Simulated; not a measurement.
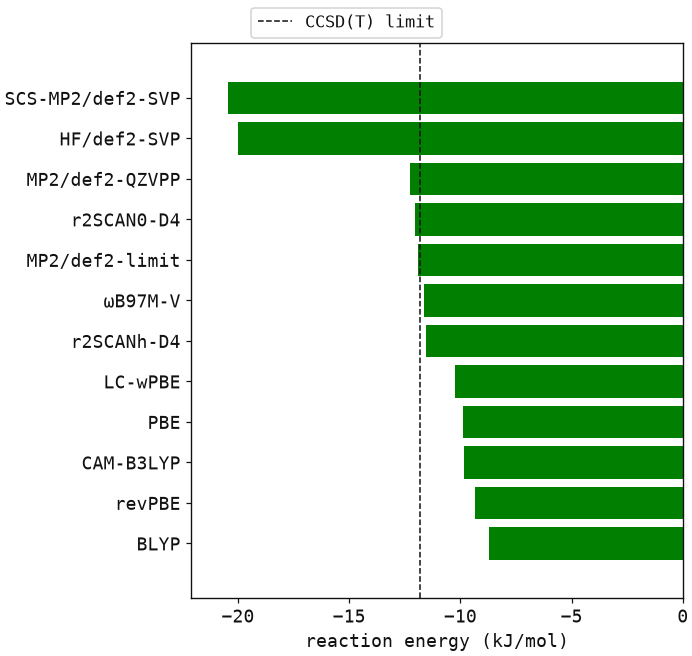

Electronic reaction energy of CH₆BFO₂Si (FCOBO[SiH3]) + GeSiH₄O₂ ([OH][Ge][O][SiH3]) [singlet] → GeSi₂H₆O₂ ([SiH3][O][Ge][O][SiH3]) [singlet] + CH₄BFO₂ (OBOCF) (SMILES in brackets) at several levels (functionals in def2-TZVPP unless a basis is named), isolated molecules at PBE0-D4 triple-zeta geometries, minima by their frequencies, no zero-point or thermal terms. The line is frozen-core CCSD(T) at the basis limit (MP2 extrapolated from triple and quadruple zeta, plus CCSD(T) less MP2 in a smaller set). No dispersion term is added to LC-wPBE, PBE, CAM-B3LYP, revPBE and BLYP. The distance of SCS-MP2/def2-SVP, HF/def2-SVP and MP2/def2-QZVPP to the limit includes basis error.

Which level comes closest to the line (CCSD(T) limit), and which misses most?

Answer. Closest MP2/def2-limit (−11.9 kJ/mol), against −11.8 kJ/mol; farthest SCS-MP2/def2-SVP (−20.5 kJ/mol).

Give the values.

Answer.
```csv
level,kJ/mol,less CCSD(T) limit
SCS-MP2/def2-SVP,−20.5,−8.6
HF/def2-SVP,−20.0,−8.2
MP2/def2-QZVPP,−12.3,−0.4
r2SCAN0-D4,−12.0,−0.2
MP2/def2-limit,−11.9,−0.1
ωB97M-V,−11.6,0.2
r2SCANh-D4,−11.6,0.3
LC-wPBE,−10.2,1.6
PBE,−9.9,2.0
CAM-B3LYP,−9.8,2.0
revPBE,−9.4,2.5
BLYP,−8.7,3.1
CCSD(T) limit,−11.8,0.0
```

Note: no scalar relativity up to krypton; outer-core shells are correlated without core-valence functions, which makes the correlated values less sure; one conformer of each flexible molecule.
